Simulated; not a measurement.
# Zr₂Tl: single-point calculation

Zr₂Tl (3 atoms in the cell), computed with DFT PBE, scalar-relativistic, plane waves, PAW, no spin polarisation.

The structure was made by swapping elements on the sites of another compound; it need not be a known phase. It belongs to a series of runs on one base structure; here: fluorite type (Fm-3m, No. 225). Figures and captions count atoms from 1; the log counts them from 0 in places.

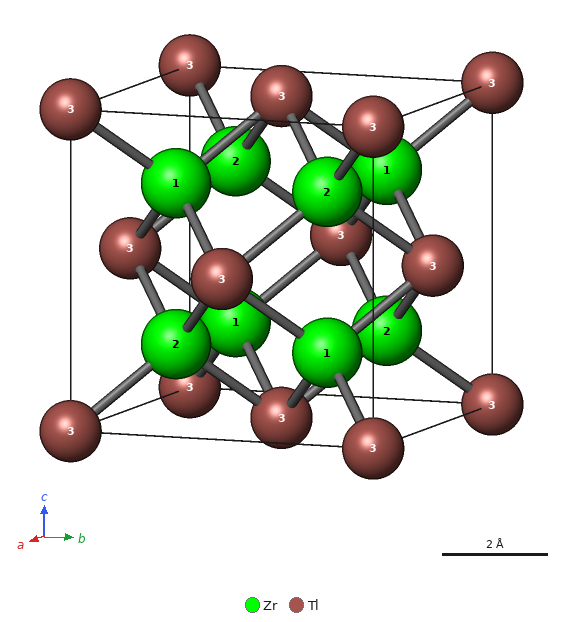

Figure 1. The structure (ball-and-stick view of the cell 4 times as large as that of the calculation, set on its symmetry axes, seen slightly off an axis; atoms are numbered from 1 in the order of the input).

Input file:
```yaml
crystal:
  lattice:
    - [0.0, 3.1120894073, 3.1120894073]
    - [3.1120894073, 0.0, 3.1120894073]
    - [3.1120894073, 3.1120894073, 0.0]
  atoms:
    - { symbol: Zr, position: [0.25, 0.25, 0.25] }
    - { symbol: Zr, position: [0.75, 0.75, 0.75] }
    - { symbol: Tl, position: [0.0, 0.0, 0.0] }
basis:
  ecutwfc: 420
kpoints:
  mp_grid: { grid: [6, 6, 6] }
hamiltonian:
  xc: pbe
scf:
  occupations: { method: gaussian, width: 0.1 }
  lower_state_search: "off"
output:
  forces: true
  stress: true
  eigenvalues: true
```

Launched with:
```bash
dft run input.yaml --threads 1 --pin off --max-ram 2560MiB --backend cpu --events-out ev --progress --plain --runs-dir out
```

Output:
```
Engine: dft, aarch64-unknown-linux-gnu
Pseudopotentials: kind: paw
Pseudopotential: Zr, paw, valence charge 12, recommended cutoff 420 eV (normal), Zr.paw
Pseudopotential: Tl, paw, valence charge 13, recommended cutoff 420 eV (normal), Tl.paw
Functional definition: PBE
  parameter kappa = 0.804
  parameter beta = 0.06672455060314922
  exchange = pbe_x(kappa = kappa, mu = beta*pi^2/3)
  correlation = pbe_c(beta = beta)
Crystal: 3 atoms, lattice volume = 60.282 Å³
Basis set: ecut = 420 eV, 1243 PW (Γ), exchange–correlation on 60×60×60 points (8 copies of the dense FFT grid, shifted against one another)
Bands: 23, of which v1, the nominal top of the filled ones, is band 19 counted from 1 (18 counted from 0)
Symmetry: 48 space group operations
Space group: Fm-3m (ITA 225), of the structure as read, at distance tolerance 3.9e-5 Å
k-points: 16 of 216
Non-local potential: Zr, projectors of the file, l = 0: 3, l = 1: 2, l = 2: 2, l = 3: 2
Non-local potential: Tl, projectors of the file, l = 0: 2, l = 1: 2, l = 2: 2, l = 3: 1
PAW form: soft (Blöchl's): semilocal exchange-correlation on the pseudo side does not see the compensation charge
PAW one-centre angular grid: Zr, 590 points (default); XC on 64 Gauss nodes
PAW one-centre angular grid: Tl, 590 points (default); XC on 64 Gauss nodes
Initial density: superposition of atomic densities (neutral atoms: chi_scale 0, normalization atom), corrected by the library's trained network
Initial wavefunctions: pseudopotential atomic-orbital guess
Functional: x = pbe(κ = 0.804, μ = 0.2195149727645171), c = pbe(β = 0.06672455060314922)
SCF iter   1: F=—  HF=-19808.723448 eV  |F-HF|=—  |Δ(HF+E_count)|=         —  Δρ=6.98e-3  dr2=2.57e-2  ethr=1.77e-3  ⟨swp⟩=5.2  Hψ=1637  notcnv=0
preconditioner: auto → none  [insulator: Δε(μ)=0.118 eV  Ē_g=16.272 eV  σ=0.100 eV  W_gap=0.59  n_scr=14 (ndim 8)  ℏωp=27.5 eV  f_vac=0.000  D(μ)=1.67/eV (n_scr^D=14)  ε∞_Penn≈3.9]
SCF iter   2: F=—  HF=-19808.719380 eV  |F-HF|=—  |Δ(HF+E_count)|=   4.07e-3  Δρ=3.10e-3  dr2=3.31e-3  ethr=6.96e-5  ⟨swp⟩=2.0  Hψ=639  notcnv=0
SCF iter   3: F=—  HF=-19808.719648 eV  |F-HF|=—  |Δ(HF+E_count)|=   2.69e-4  Δρ=1.11e-3  dr2=4.44e-4  ethr=8.94e-6  ⟨swp⟩=2.6  Hψ=553  notcnv=0
SCF iter   4: F=—  HF=-19808.719701 eV  |F-HF|=—  |Δ(HF+E_count)|=   5.27e-5  Δρ=1.10e-4  dr2=4.33e-6  ethr=1.20e-6  ⟨swp⟩=2.0  Hψ=504  notcnv=0
SCF iter   5: F=—  HF=-19808.719709 eV  |F-HF|=—  |Δ(HF+E_count)|=   8.10e-6  Δρ=1.19e-5  dr2=5.86e-8  ethr=1.17e-8  ⟨swp⟩=2.1  Hψ=628  notcnv=0
SCF iter   6: F=-19808.719709 eV  HF=-19808.719709 eV  |F-HF|=1.75e-10  |Δ(HF+E_count)|=   1.75e-8  Δρ=3.01e-6  dr2=2.94e-9  ethr=1.58e-10  ⟨swp⟩=2.6  Hψ=1422  notcnv=0
SCF 1 converged in 6 iterations: F = -19808.719709 eV  dr2 = 2.94e-9
  greatest PAW one-centre occupation: 0.996 electrons in one spin orbital (limit 2), on the Zr atom at site 1 (counted from 0), in its partial waves of l = 0
```

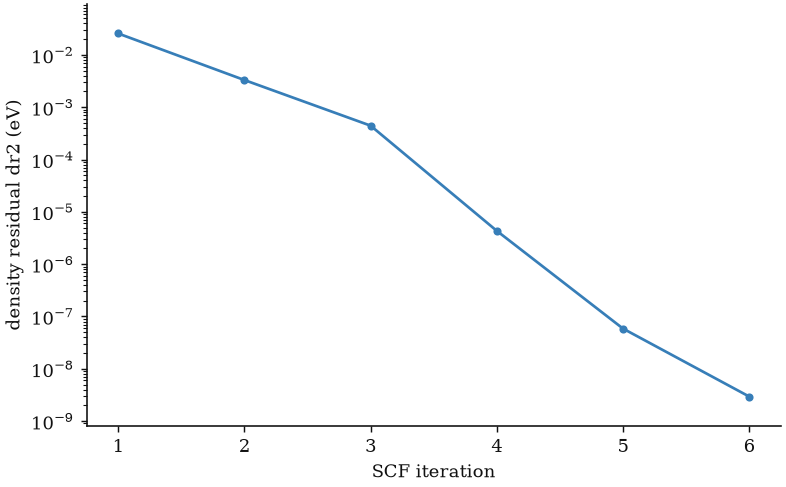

Figure 2. Convergence of the self-consistent field: density residual dr2 against the SCF iteration. The residual falls at every step.

```
SCF converged after 6 iterations
Free energy (F): -19808.719709 eV
Harris-Foulkes:  -19808.719709 eV  (|F-HF|=1.75e-10)
Internal energy: -19808.710262 eV  (E = F + TS)
E sigma→0 (E₀):  -19808.714985 eV
Entropy (-TS):   -0.009448 eV (-3.149 meV/atom)
Fermi energy:    16.044451 eV
--- Per-component energies (eV) ---
  E_band       = -67.506154
  E_kinetic    = 1022.606018
  E_local      = -2019.527409  (includes V_loc(G=0)·N_el)
  E_nonlocal   = 479.444255
  E_hartree    = 711.194709
  E_xc         = -561.768441
  E_vxc        = -534.966773  (∫ρ·V_xc dr)
  E_paw        = -16075.055262  (= ΣΔE_a)
  E_vpaw       = -437.449920  (= ΣTr[D̂ρ^β])
  E_aug_tail   = 0.000085  (compensation charges beyond the density's cutoff)
  E_ewald      = -3365.604216
  E_smearing   = -0.009448  (= −TS)
  E_closure    = -0.000000  (closes the sum)
  Σ components = -19808.719709   (vs F -19808.719709, Δ=0.00e0)
--- Forces (eV/Å), atoms counted from 1 ---
  atom   1  Zr    -0.00000000     0.00000000     0.00000000
  atom   2  Zr    -0.00000000     0.00000000    -0.00000000
  atom   3  Tl    -0.00000000     0.00000000     0.00000000
  max |Σ_I F_I| component: 3.24e-17 eV/Å
--- Stress (GPa, compression-positive) ---
       42.347884      -0.000000       0.000000
        0.000000      42.347884      -0.000000
       -0.000000       0.000000      42.347884
  P = ⅓ Tr σ = 42.3479 GPa (423.479 kbar)
--- Band table (eV; the first three rows and the last of 16) ---
  k-point 0: bands = ["-32.3613", "-32.1474", "-10.7441", "-10.7441", "-10.7441", "-10.1584", "-10.1584", "-10.1584", "3.9774", "3.9774", "4.0504", "4.0504", "4.0504", "6.9019", "13.2086", "13.2086", "13.2086", "15.1150", "15.1150", "19.2542", "20.6145", "20.6145", "20.6145"]
  k-point 1: bands = ["-32.3461", "-32.1616", "-10.7073", "-10.7073", "-10.7033", "-10.2221", "-10.2008", "-10.2008", "3.9856", "3.9945", "3.9945", "4.0307", "4.0307", "7.2436", "13.0288", "13.4890", "13.4890", "15.3157", "15.3157", "19.4799", "20.0401", "20.0401", "20.3488"]
  k-point 2: bands = ["-32.3057", "-32.1999", "-10.6089", "-10.6058", "-10.6058", "-10.3598", "-10.3135", "-10.3135", "3.8568", "3.9587", "3.9587", "4.0611", "4.0611", "8.0078", "12.8651", "14.1882", "14.1882", "15.9558", "15.9558", "17.8754", "18.6845", "18.6845", "19.1613"]
  k-point 15: bands = ["-32.2678", "-32.2343", "-10.9213", "-10.8283", "-10.6308", "-10.2913", "-10.0959", "-10.0425", "3.7815", "3.8527", "3.8977", "4.0438", "4.1162", "8.7922", "12.8919", "14.5118", "14.9198", "15.5559", "16.2903", "16.7480", "17.9713", "18.5108", "18.6038"]
```

Results in brief:

```csv
quantity,value
outcome,converged
space group (tolerance 0.01 Å),Fm-3m (225)
electrons treated,37
free energy,−19808.7197 eV
Fermi energy,16.044 eV
gap on the k-point mesh,none (metallic)
pressure,42.35 GPa
largest force (length of the vector),under 0.001 eV/Å
hardware,"1 thread of Arm Neoverse V1, 112 GiB of memory available, shared host"
wall time,1.6 s
peak memory,0.32 GiB
```

Spin–orbit coupling is left out, which matters for Tl. The cell is under a pressure of 42 GPa at this level, so it is not at its equilibrium volume.
